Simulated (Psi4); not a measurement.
**B3LYP/6-31G(d) (Cartesian functions) run of ZnH2S (SMILES [SH][ZnH])**

What is the energy change on altering one bond length of ZnH2S at B3LYP/6-31G* (Cartesian functions)? The job is set up through a Python script.

The results are computed with Psi4 1.11.

8 further runs of the same task are left out: 8 that didn't finish.

## Step 1: The structure to begin with

ZnH2S has 4 atoms, charge 0, and is taken as a singlet. SMILES: `[SH][ZnH]`. Geometry: relaxed at PBE0-D4/def2-TZVP.

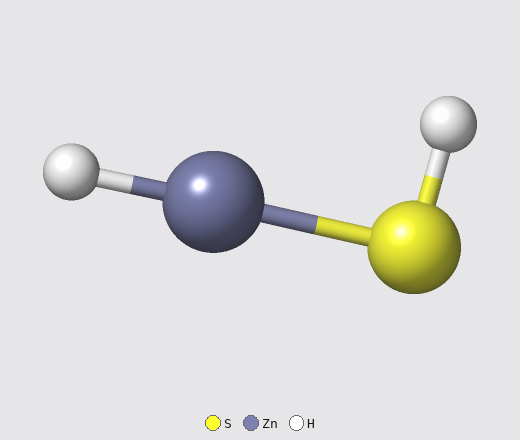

The structure, seen from a chosen angle (sulfur yellow, zinc blue, hydrogen white).

## Step 2: Energy and forces at B3LYP/6-31G(d) (Cartesian functions)

Contents of job.py:

```python
import psi4

psi4.set_memory('1600 MB')
psi4.set_num_threads(1)
psi4.core.set_output_file('h2szn.out', False)

geom = psi4.geometry("""
0 1
S     -0.078900    -1.468800     0.308900
Zn    -0.340600     0.563600    -0.412000
H      1.019100    -1.144800     1.014800
H     -0.544000     1.989700    -0.932000
symmetry c1
no_reorient
no_com
""")

options = {'basis': '6-31G*', 'puream': False, 'e_convergence': 1e-09, 'd_convergence': 1e-08, 'scf_type': 'pk', 'dft_radial_points': 99, 'dft_spherical_points': 590}
psi4.set_options(options)

e_tot, wfn = psi4.gradient('b3lyp', molecule=geom, return_wfn=True)
psi4.oeprop(wfn, 'LOWDIN_CHARGES', 'MAYER_INDICES', 'DIPOLE')
print('gradient / Eh bohr^-1')
print(e_tot.np.round(6))
print(f'energy = {wfn.energy():.10f} Eh')
```

The run is started by

```bash
$ python job.py
```

h2szn.out:

```text
[...]
  Running in c1 symmetry.
[...]
  Nuclear repulsion =  142.095423397172056
[...]
  Multiplicity = 1
[...]
  Nalpha       = 24
  Nbeta        = 24
[...]
    Number of basis functions: 62
[...]
   @RKS iter   1: -2176.05992332416872   -4.23899e-01   5.34367e-02 ADIIS/DIIS
[...]
   @RKS iter  13: -2178.51835692225177   -9.09495e-13   1.22275e-09 DIIS
[...]
    Orbital Energies [Eh]
    ---------------------
    Doubly Occupied:
       1A   -347.271330     2A    -88.859952     3A    -42.238309
       4A    -37.222703     5A    -37.222570     6A    -37.221916
       7A     -7.926147     8A     -5.890192     9A     -5.886113
      10A     -5.882191    11A     -4.814531    12A     -3.206330
      13A     -3.205273    14A     -3.204554    15A     -0.715837
      16A     -0.487131    17A     -0.467226    18A     -0.464129
      19A     -0.462651    20A     -0.462606    21A     -0.395490
      22A     -0.343988    23A     -0.293403    24A     -0.254958
[...]
  @RKS Final Energy: -2178.51835692225177
   => Energetics <=
    Nuclear Repulsion Energy =            142.0954233971720555
    One-Electron Energy =               -3316.9651393143612950
    Two-Electron Energy =                1074.9679769479562310
    DFT Exchange-Correlation Energy =     -78.6166179530185900
    Empirical Dispersion Energy =           0.0000000000000000
    VV10 Nonlocal Energy =                  0.0000000000000000
    Total Energy =                      -2178.5183569222517690
[...]
  -Total Gradient:
     Atom            X                  Y                   Z
    ------   -----------------  -----------------  -----------------
       1        0.003241860462    -0.007111519952     0.004198130521
       2        0.001333227319     0.001901025272     0.000461093956
       3       -0.003944754790     0.001386737170    -0.003204283875
       4       -0.000631982195     0.003821126637    -0.001455438309
[...]
 Multipole Moments:
 ------------------------------------------------------------------------------------
     Multipole            Electronic (a.u.)      Nuclear  (a.u.)        Total (a.u.)
 ------------------------------------------------------------------------------------
 L = 1.  Multiply by 2.5417464519 to convert [e a0] to [Debye]
 Dipole X            :         21.0281151          -20.7970029            0.2311122
 Dipole Y            :         11.3937320          -10.8619568            0.5317752
 Dipole Z            :         13.8878620          -13.8607632            0.0270989
 Magnitude           :                                                    0.5804585
[...]
```

The script printed:

```text
gradient / Eh bohr^-1
[[ 0.003242 -0.007112  0.004198]
 [ 0.001333  0.001901  0.000461]
 [-0.003945  0.001387 -0.003204]
 [-0.000632  0.003821 -0.001455]]
energy = -2178.5183569223 Eh
```

It took 18 s on 1 thread of Intel Xeon Platinum 8259CL at 2.50GHz (Skylake/Cascade Lake), shared host; peak memory 0.57 GiB.

## Step 3: The distorted shape: the energy at B3LYP/6-31G(d) (Cartesian functions)

Contents of h2szn.xyz:

```xyz
4
H2SZn
S     -0.957300    -1.728000    -0.255820
Zn    -1.219000     0.304400    -0.976720
H      1.019100    -1.144800     1.014800
H     -1.422400     1.730500    -1.496720
```

Contents of run.py:

```python
import psi4

psi4.set_memory(1600000000)
psi4.set_num_threads(1)
psi4.set_output_file('psi4.out', False)

with open('h2szn.xyz') as f:
    atoms = ''.join(f.readlines()[2:])
m = psi4.geometry('0 1\n' + atoms + 'symmetry c1')

psi4.set_options({
    'basis': '6-31G*',
    'puream': False,
    'e_convergence': 1e-09,
    'd_convergence': 1e-08,
    'scf_type': 'pk',
    'dft_radial_points': 99,
    'dft_spherical_points': 590,
})

E, wfn = psi4.energy("b3lyp", molecule=m, return_wfn=True)
psi4.oeprop(wfn, "MAYER_INDICES", "QUADRUPOLE", "MULLIKEN_CHARGES")
print(f'b3lyp energy: {E:.10f} Eh')
```

The run is started by

```bash
$ python run.py
```

psi4.out:

```text
[...]
  Running in c1 symmetry.
[...]
  Nuclear repulsion =  137.966004794112678
[...]
  Multiplicity = 1
[...]
  Nalpha       = 24
  Nbeta        = 24
[...]
    Number of basis functions: 62
[...]
   @RKS iter   1: -2175.61666726103113   -2.40263e-01   5.45734e-02 ADIIS/DIIS
[...]
   @RKS iter  14: -2178.39620848592722   -1.27329e-11   9.83957e-09 DIIS
[...]
    Orbital Energies [Eh]
    ---------------------
    Doubly Occupied:
       1A   -347.274661     2A    -88.895874     3A    -42.241654
       4A    -37.226127     5A    -37.225934     6A    -37.225165
       7A     -7.954623     8A     -5.921702     9A     -5.913873
      10A     -5.909753    11A     -4.817686    12A     -3.209303
      13A     -3.208654    14A     -3.207574    15A     -0.681308
      16A     -0.483818    17A     -0.468512    18A     -0.467309
      19A     -0.465390    20A     -0.465380    21A     -0.347846
      22A     -0.311614    23A     -0.297239    24A     -0.259318
[...]
  @RKS Final Energy: -2178.39620848592722
   => Energetics <=
    Nuclear Repulsion Energy =            137.9660047941126777
    One-Electron Energy =               -3308.3876358402708320
    Two-Electron Energy =                1070.5134096794372454
    DFT Exchange-Correlation Energy =     -78.4879871192066503
    Empirical Dispersion Energy =           0.0000000000000000
    VV10 Nonlocal Energy =                  0.0000000000000000
    Total Energy =                      -2178.3962084859272181
[...]
 Multipole Moments:
 ------------------------------------------------------------------------------------
     Multipole            Electronic (a.u.)      Nuclear  (a.u.)        Total (a.u.)
 ------------------------------------------------------------------------------------
 L = 1.  Multiply by 2.5417464519 to convert [e a0] to [Debye]
 Dipole X            :         -2.0606344            2.1070721            0.0464376
 Dipole Y            :          1.7556582           -1.2776581            0.4780000
 Dipole Z            :         -1.9441092            1.8522930           -0.0918162
 Magnitude           :                                                    0.4889486
 L = 2.  Multiply by 1.3450342976 to convert [e a0^2] to [Debye ang]
 Quadrupole XX       :        -39.1259297           19.1610975          -19.9648322
 Quadrupole XY       :         28.9592844          -28.0013265            0.9579580
[...]
  Mulliken Charges: (a.u.)
   Center  Symbol    Alpha    Beta     Spin     Total
       1     S     8.17887  8.17887  0.00000 -0.35773
       2    ZN    14.79512 14.79512  0.00000  0.40976
       3     H     0.47139  0.47139  0.00000  0.05723
       4     H     0.55463  0.55463  0.00000 -0.10925
   Total alpha = 24.00000, Total beta = 24.00000, Total charge = -0.00000
  Mayer Bond Indices:
[...]
```

Standard output:

```text
b3lyp energy: -2178.3962084859 Eh
```

Wall time 13 s (1 thread of Intel Xeon Platinum 8259CL at 2.50GHz (Skylake/Cascade Lake), shared host); peak memory 0.56 GiB.

## Step 4: Summary of results

Level: B3LYP/6-31G* (Cartesian functions).

```
                                                         quantity           value
                                        first shape: total energy  -2178.51836 Eh
                                       first shape: dipole moment          1.48 D
                                         first shape: HOMO energy        -6.94 eV
                                         first shape: LUMO energy        -0.93 eV
                                       first shape: HOMO–LUMO gap         6.01 eV
                            first shape: largest force on an atom      0.456 eV/Å
                                    distorted shape: total energy  -2178.39621 Eh
                                   distorted shape: dipole moment          1.24 D
                                     distorted shape: HOMO energy        -7.06 eV
                                     distorted shape: LUMO energy        -4.47 eV
                                   distorted shape: HOMO–LUMO gap         2.58 eV
energy change with the S1–H3 bond stretched from 1.345 to 2.421 Å        3.324 eV
```

What this shows: One bond (distorted shape) is far stretched, which a spin-restricted single reference describes badly; a broken-symmetry solution may lie lower. With the S1–H3 bond stretched from 1.345 to 2.421 Å the energy rises by 3.32 eV (321 kJ/mol). The first shape isn't relaxed at this level, so the change isn't measured from a minimum. A restricted reference can't describe the breaking bond well at this length. The largest force (first shape) is 0.46 eV/Å: the shape isn't a stationary point for this species at this level.
